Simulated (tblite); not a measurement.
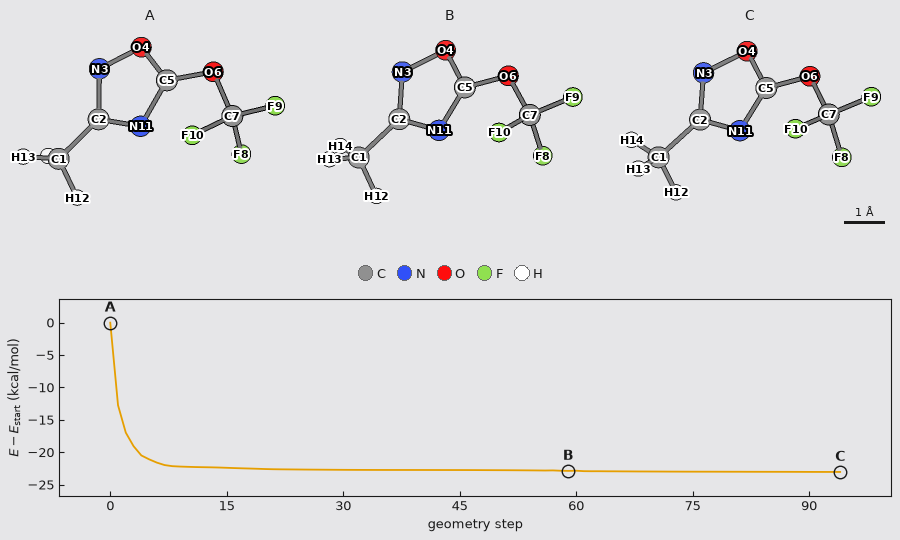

Frames of a relaxation of C$_{4}$H$_{3}$F$_{3}$N$_{2}$O$_{2}$, marked on the history of the run. The picture is a ball-and-stick view, seen at a tilt.

Computed with tblite 0.8.0, GFN2-xTB geometry optimisation, gas phase. 

What happens along the run?

Answer. The atom that moves furthest after the best rigid fit is H14 (0.68 Å). Largest moves by element: H 0.68 Å, F 0.30 Å, C 0.20 Å, O 0.19 Å, N 0.18 Å. Among the contacts that change: O6–C7 1.426 → 1.347 Å, C5–N11 1.359 → 1.286 Å, C7–F10 1.394 → 1.329 Å, C2–N3 1.360 → 1.299 Å. Among the angles between lasting bonds that change: O4–C5–O6 127.9° → 117.0°, O4–C5–N11 106.8° → 114.5°, O6–C7–F8 106.3° → 113.0°. Among other motions, torsion angles change about C1–C2 by about 40°. The energy falls by 23.0 kcal/mol in 94 geometry steps. The run took 0.96 s on 1 thread of Arm Neoverse N1 (shared host). From step 0 to 59: H atoms move most (0.34 Å), energy −22.9 kcal/mol. From step 59 to 94: H atoms move most (0.36 Å), energy −0.16 kcal/mol.
